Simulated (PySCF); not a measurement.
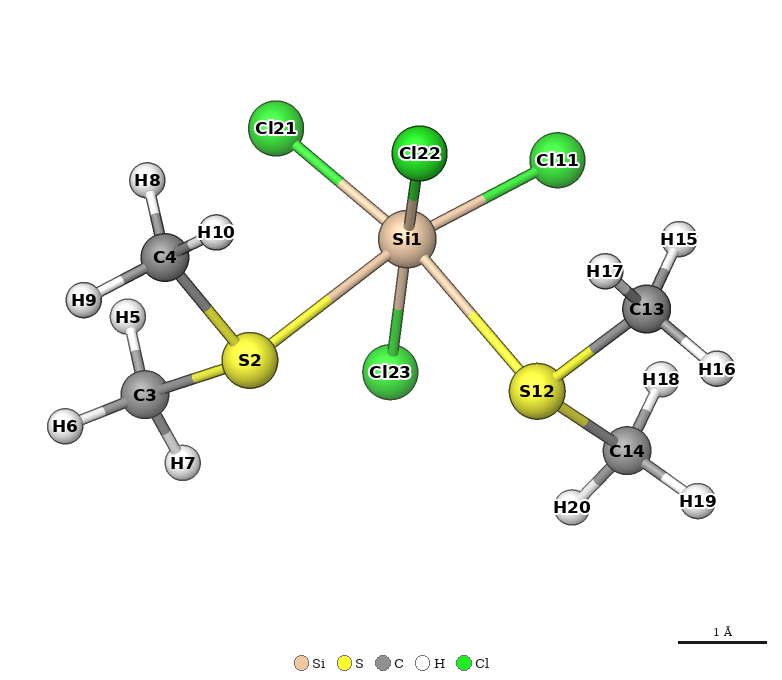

Atoms carry their numbers in the input. Computed geometry: PBE0-D3(BJ)/def2-SVP optimisation. No frequency run is at hand to confirm it as a minimum.

What are the angles Si1–S2–C3, Si1–S2–C4, S2–Si1–Cl11, S2–Si1–Cl21, S2–C3–H6, Cl11–Si1–Cl22, S12–C13–H15, S12–C13–H16, S12–C13–H17, S12–C14–H18, C13–S12–C14, Cl21–Si1–Cl22?

```tsv
angle	degrees
Si1–S2–C3	105.3
Si1–S2–C4	105.5
S2–Si1–Cl11	170.1
S2–Si1–Cl21	89.6
S2–C3–H6	108.5
Cl11–Si1–Cl22	95.8
S12–C13–H15	109.4
S12–C13–H16	108.5
S12–C13–H17	107.5
S12–C14–H18	109.4
C13–S12–C14	98.8
Cl21–Si1–Cl22	95.7
```

Timing: the PBE0-D3(BJ)/def2-SVP geometry optimisation behind this (23 atoms in its input) took 3.1 min of wall time on 2 threads of AMD EPYC 9R45, with a peak memory of 1.8 GiB. The host was shared with other jobs.
